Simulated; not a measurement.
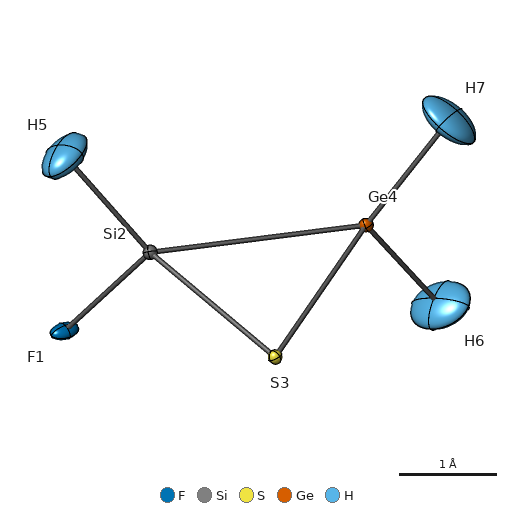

Displacement ellipsoids at the 50 % level, from the internal vibrations of the free molecule (harmonic, no overall translation or rotation; no half-axis is drawn under 0.075 Å). Vibrations computed with RKS PBE0-D4/def2-TZVP. Temperature: 400 K.

Question: Which atom moves most?

Answer: H6, with U_eq = 0.0331 Å².

Question: Does H6 move more along its bond or across it?

Answer: Across it: the root-mean-square amplitude is 0.088 Å along the bond and up to 0.236 Å across, since bending and torsion are softer than stretching.

List U_eq and the three principal root-mean-square amplitudes for each kind of atom.

```json
{"atom": "F1", "U_eq (Å²)": "0.0056", "rms amplitudes (Å)": "0.028, 0.069, 0.106"}
{"atom": "Si2", "U_eq (Å²)": "0.0021", "rms amplitudes (Å)": "0.036, 0.048, 0.053"}
{"atom": "S3", "U_eq (Å²)": "0.0017", "rms amplitudes (Å)": "0.019, 0.047, 0.049"}
{"atom": "Ge4", "U_eq (Å²)": "0.00057", "rms amplitudes (Å)": "0.009, 0.023, 0.033"}
{"atom": "H5", "U_eq (Å²)": "0.0256", "rms amplitudes (Å)": "0.095, 0.154, 0.209"}
{"atom": "H6", "U_eq (Å²)": "0.0331", "rms amplitudes (Å)": "0.088, 0.190, 0.236"}
{"atom": "H7", "U_eq (Å²)": "0.0310", "rms amplitudes (Å)": "0.092, 0.189, 0.221"}
```

The PBE0-D4/def2-TZVP vibrational analysis behind this (7 atoms in its input) took 2 min of wall time on 2 threads of AMD EPYC 7B13. The command was `dft run in.yaml --threads 2 --pin off --events-out ev --progress --plain --max-ram 4352MiB`. The host was shared, and the program was a development build.
